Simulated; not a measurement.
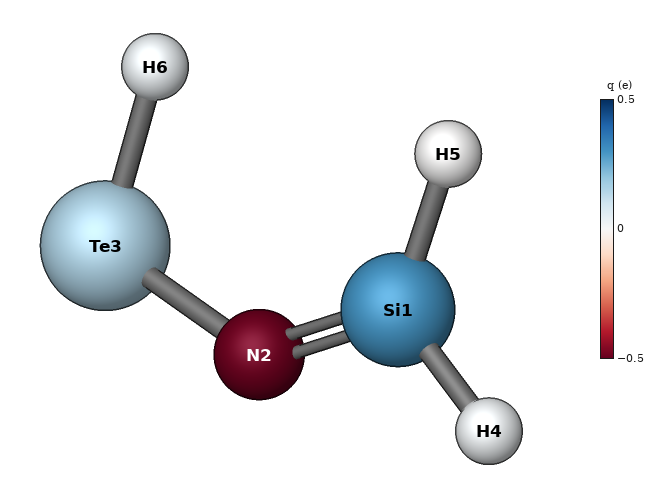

Atoms are coloured by their Mulliken charges. The geometry was computed by an optimisation with PBE0-D4/def2-TZVP. No frequency run is at hand to confirm it as a minimum. Method: RKS PBE0-D4/def2-TZVP, core potentials on Te.

List the Mulliken charges.

```
atom  value (e)
 Si1       0.30
  N2      −0.48
 Te3       0.15
  H4       0.02
  H5       0.00
  H6       0.03
```

Mulliken values depend strongly on the basis set and can even reverse the polarity of a bond.

Run time: the PBE0-D4/def2-TZVP relaxation behind this (6 atoms in its input) took 47 s of wall time on 2 threads of Arm Neoverse V2. The host was shared with other jobs. The program was a development build.
